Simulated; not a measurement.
# HfTa4F: what a guessed cell relaxes into

Aim: relax a trial structure of HfTa4F and see where it ends.

Program: an electronic-structure code. Level of theory: DFT PBE, scalar-relativistic, plane waves, PAW. These are calculated values, not measurements.

1 further run of the same task is left out (it didn't finish).

## Step 1: The system as given

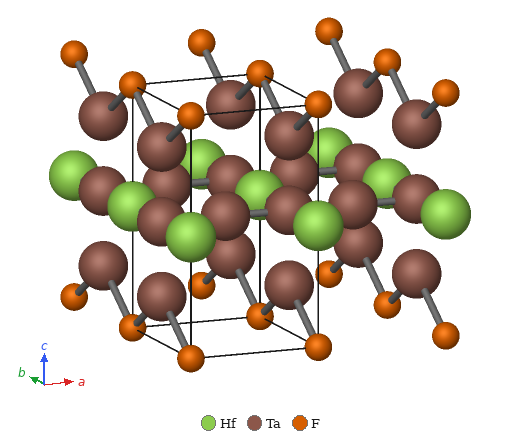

The starting structure, seen slightly off an axis (hafnium green, tantalum brown, fluorine orange). 2×2×1 cells are drawn. Atoms on the faces are drawn again on the opposite ones.

As a file:

```cif
data_structure
_symmetry_space_group_name_H-M 'P 1'
_symmetry_Int_Tables_number 1
_cell_length_a 3.6784
_cell_length_b 4.0918
_cell_length_c 6.6383
_cell_angle_alpha 90.000
_cell_angle_beta 90.000
_cell_angle_gamma 90.000
_cell_volume 99.92
loop_
_atom_site_label
_atom_site_type_symbol
_atom_site_fract_x
_atom_site_fract_y
_atom_site_fract_z
_atom_site_occupancy
Hf1 Hf 0.00000 0.00000 0.50000 1
Ta1 Ta 0.50000 0.50000 0.50000 1
Ta2 Ta 0.00000 0.50000 0.80812 1
Ta3 Ta 0.00000 0.50000 0.19188 1
Ta4 Ta 0.00000 0.50000 0.50000 1
F1 F 0.00000 0.00000 0.00000 1
```

The cell is invented: random cell by space group and Wyckoff sites (Pmmm, No. 47). Lengths come from tabulated atomic sizes and are only a guess.

## Step 2: The guess as it stands, on a coarse mesh

Input file input.yaml:

```yaml
crystal:
  lattice:
    - [3.67840676, 0.0, 0.0]
    - [0.0, 4.09181644, 0.0]
    - [0.0, 0.0, 6.63833712]
  atoms:
    - { symbol: Hf, position: [0.0, 0.0, 0.5] }
    - { symbol: Ta, position: [0.5, 0.5, 0.5] }
    - { symbol: Ta, position: [0.0, 0.5, 0.80811936] }
    - { symbol: Ta, position: [0.0, 0.5, 0.19188064] }
    - { symbol: Ta, position: [0.0, 0.5, 0.5] }
    - { symbol: F, position: [0.0, 0.0, 0.0] }
basis:
  ecutwfc: 420
kpoints:
  mp_grid: { grid: [6, 4, 4] }
hamiltonian:
  xc: pbe
scf:
  occupations: { method: gaussian, width: 0.1 }
  lower_state_search: "off"
output:
  forces: true
  stress: true
  eigenvalues: true
```

Launch:

```console
$ dft run input.yaml --threads 1 --pin off --max-ram 2560MiB --backend cpu --events-out ev --progress --plain --runs-dir out
```

The log of the run, shortened:

```text
Warning: RAYON_NUM_THREADS=1 ignored (pool sized by the plan → 1); use --threads N
[...]
Pseudopotentials: kind: paw
Pseudopotential: Hf, paw, valence charge 26, recommended cutoff 420 eV (normal), Hf.paw
Pseudopotential: Ta, paw, valence charge 13, recommended cutoff 420 eV (normal), Ta.paw
Pseudopotential: F, paw, valence charge 7, recommended cutoff 420 eV (normal), F.paw
Functional definition: PBE
[...]
Crystal: 6 atoms, lattice volume = 99.916 Å³
Basis set: ecut = 420 eV, 1935 PW (Γ), exchange–correlation on 50×60×90 points (8 copies of the dense FFT grid, shifted against one another)
Bands: 51, of which v1, the nominal top of the filled ones, is band 43 counted from 1 (42 counted from 0)
Symmetry: 8 space group operations
[...]
SCF converged after 9 iterations
Free energy (F): -56220.156958 eV
[...]
E sigma→0 (E₀):  -56220.144719 eV
Entropy (-TS):   -0.024478 eV (-4.080 meV/atom)
Fermi energy:    18.267049 eV
[...]
--- Forces (eV/Å), atoms counted from 1 ---
  atom   1  Hf     0.00000000     0.00000000     0.00000000
  atom   2  Ta     0.00000000     0.00000000     0.00000000
  atom   3  Ta     0.00000000     0.00000000    15.20988165
  atom   4  Ta     0.00000000     0.00000000   -15.20988165
  atom   5  Ta     0.00000000     0.00000000     0.00000000
  atom   6  F      0.00000000     0.00000000     0.00000000
[...]
--- Stress (GPa, compression-positive) ---
      206.340988       0.000000       0.000000
        0.000000     115.687670       0.000000
        0.000000       0.000000     122.670178
  P = ⅓ Tr σ = 148.2329 GPa (1482.329 kbar)
--- Band table (eV; the first three rows and the last of 36) ---
[...]
```

It took 13 s on 1 thread of Arm Neoverse V1, shared host; peak memory 0.45 GiB.

Read-out: pressure 148.2 GPa, largest force 15.21 eV/Å, gap on this mesh none (metal). A cheap, loose relaxation comes first.

## Step 3: Spin check on a coarse mesh

Input file input.yaml:

```yaml
crystal:
  lattice:
    - [3.67840676, 0.0, 0.0]
    - [0.0, 4.09181644, 0.0]
    - [0.0, 0.0, 6.63833712]
  atoms:
    - { symbol: Hf, position: [0.0, 0.0, 0.5] }
    - { symbol: Ta, position: [0.5, 0.5, 0.5], spin: 1.0 }
    - { symbol: Ta, position: [0.0, 0.5, 0.80811936], spin: 1.0 }
    - { symbol: Ta, position: [0.0, 0.5, 0.19188064], spin: 1.0 }
    - { symbol: Ta, position: [0.0, 0.5, 0.5], spin: 1.0 }
    - { symbol: F, position: [0.0, 0.0, 0.0] }
basis:
  ecutwfc: 420
kpoints:
  mp_grid: { grid: [6, 4, 4] }
hamiltonian:
  xc: pbe
scf:
  occupations: { method: gaussian, width: 0.1 }
  lower_state_search: "off"
output:
  forces: true
  stress: true
  eigenvalues: true
  populations: true
magnetization:
  spin_polarized: true
```

Launch:

```console
$ dft run input.yaml --threads 1 --pin off --max-ram 2560MiB --backend cpu --events-out ev --progress --plain --runs-dir out
```

The log of the run, shortened:

```text
[...]
SCF converged after 21 iterations
Magnetization: 0.0001 μB (42.5000 up, 42.5000 down)
Absolute magnetization: 0.0001 μB (∫|ρ↑−ρ↓|, with the PAW one-centre terms)
Spin contamination: 0.0000 ħ² per cell (⟨S²⟩ above its minimum at these occupations)
[...]
        0.000000       0.000000     122.669872
  P = ⅓ Tr σ = 148.2328 GPa (1482.328 kbar)
--- Band table (eV; the first three rows and the last of 72) ---
[...]
--- Löwdin populations: 6 sites ---
  site symbol       q [e]    m [muB]
     0     Hf     26.1468    -0.0000
     1     Ta     13.0251     0.0000
     2     Ta     12.4815     0.0000
     3     Ta     12.4815     0.0000
     4     Ta     13.0874     0.0000
     5      F      7.4360     0.0000
  spilling = 0.004019 (of n_electrons = 85.000000)
```

It took 67 s on 1 thread of Arm Neoverse V1, shared host; peak memory 0.56 GiB.

By site:

```csv
atom,Löwdin electrons
Hf1,26.15
Ta2,13.03
Ta3,12.48
Ta4,12.48
Ta5,13.09
F6,7.44
```

The Löwdin counts miss 0.34 of the 85 electrons, which the atomic orbitals do not span, so they are no charges.

The same cell is solved with trial moments on Ta. The largest site moment that stays is 0.00 μB and the cell's total 0.00 μB. The workflow keeps spin only above 0.25 μB on a site, so the next run goes without spin.

(Part 1 of 3 ends here.)
